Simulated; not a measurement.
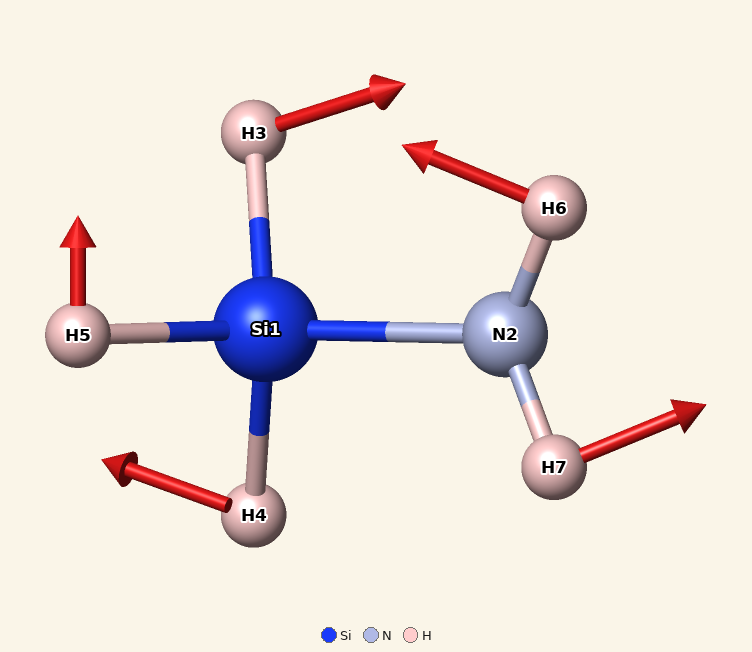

The arrows show one normal mode. Harmonic vibrations computed with RKS PBE0-D4/def2-TZVP at a stationary point of the same level.

**What kind of motion is it?**

Mostly angle bending.

**At what wavenumber does it lie?**

625 cm⁻¹; it is mode 3 of 15 counted from the lowest.

Timing: a run of the PBE0-D4/def2-TZVP vibrational analysis behind this (7 atoms in its input) took 14 s on 4 threads of Arm Neoverse V2. The host was shared, so the time is rough. The program was a development build.
